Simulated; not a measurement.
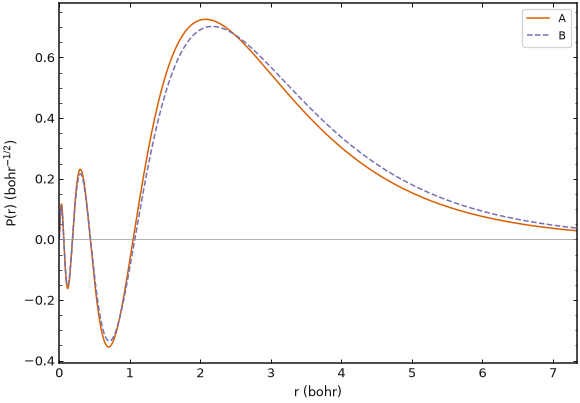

A free At atom was computed in two configurations: [Xe] 4f13 5d10 6s2 6p6 (high spin); [Xe] 4f14 5d10 6s2 6p5 (high spin). Level of theory: scalar-relativistic Kohn-Sham, PBEsol, spin-polarised, spherical densities, finite nucleus. Computed with the in-house radial solver.

The plot shows P(r) = r R(r) of the 6p up orbital in both runs (large components where relativistic).

> Which curve belongs to which run?

A is [Xe] 4f13 5d10 6s2 6p6 (high spin) (⟨r⟩ = 2.49 bohr, eigenvalue −7.73 eV); B is [Xe] 4f14 5d10 6s2 6p5 (high spin) (⟨r⟩ = 2.62 bohr, eigenvalue −6.96 eV). The orbital is smaller where the other electrons screen the nucleus less.

Timing: of two timed runs behind this, the shorter needed 0.27 s of wall time and the longer 0.28 s, on one thread (processor not recorded).
